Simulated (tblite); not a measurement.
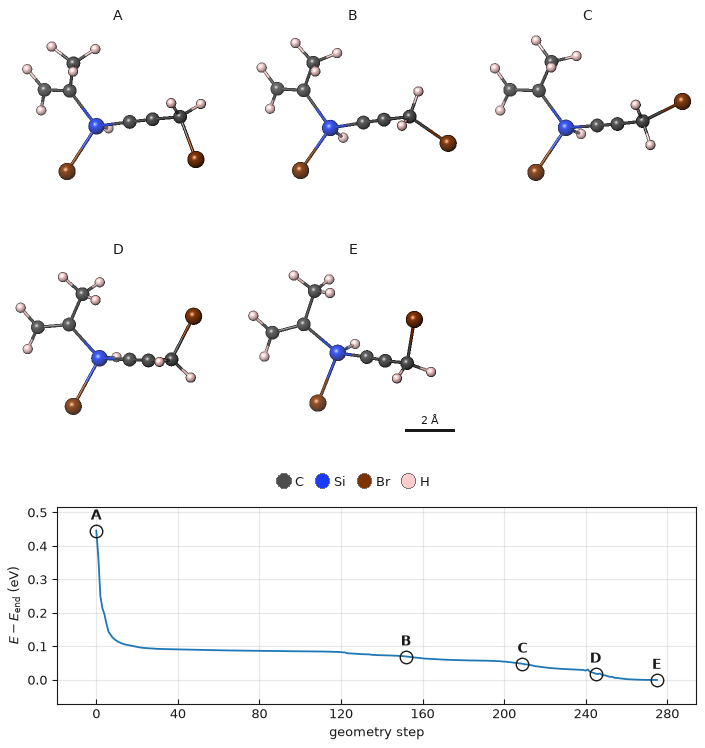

Frames of a relaxation of C6H8Br2Si, marked on the history of the run. The picture is a ball-and-stick view, seen at a tilt.

The calculation used GFN2-xTB geometry optimisation, gas phase (tblite). 

What happens along the run?

The energy falls by 0.446 eV in 275 geometry steps. A Br atom moves most after the best rigid fit: 3.13 Å. Largest moves by element: Br 3.13 Å, H 2.69 Å, C 0.96 Å, Si 0.54 Å. Among the contacts that change: C–Si 1.817 → 1.882 Å, Br–C 1.935 → 1.982 Å, C–H 1.133 → 1.088 Å, C–C 1.477 → 1.434 Å. Among the angles between lasting bonds that change: C–C–Si 125.1° → 114.9°, C–Si–H 106.8° → 114.8°, H–C–H 113.3° → 107.4°. Among other motions, groups turn about C–Si by about 55°. From step 0 to 152: a Br atom moves most (1.33 Å), energy −0.376 eV. From step 152 to 209: a Br atom moves most (1.58 Å), energy −0.022 eV. From step 209 to 245: a Br atom moves most (1.16 Å), energy −0.030 eV. From step 245 to 275: a Br atom moves most (0.76 Å), energy −0.019 eV.

```
step  E − E(0), eV
   0        0.0000
   1       -0.0776
   2       -0.1952
   3       -0.2315
   4       -0.2497
   5       -0.2781
   6       -0.3018
   7       -0.3106
   8       -0.3192
   9       -0.3246
  10       -0.3290
  24       -0.3506
  38       -0.3543
  52       -0.3561
  66       -0.3579
  80       -0.3588
  94       -0.3602
 108       -0.3606
 122       -0.3637
 136       -0.3711
 149       -0.3741
 163       -0.3827
 177       -0.3867
 191       -0.3883
 205       -0.3947
 219       -0.4079
 233       -0.4144
 247       -0.4265
 261       -0.4438
 275       -0.4458
```

The GFN2-xTB geometry optimisation behind this (17 atoms in its input) took 2.6 s of wall time on one thread of Arm Neoverse V2, with a peak memory of 0.18 GiB. The host was shared, so the time is rough.
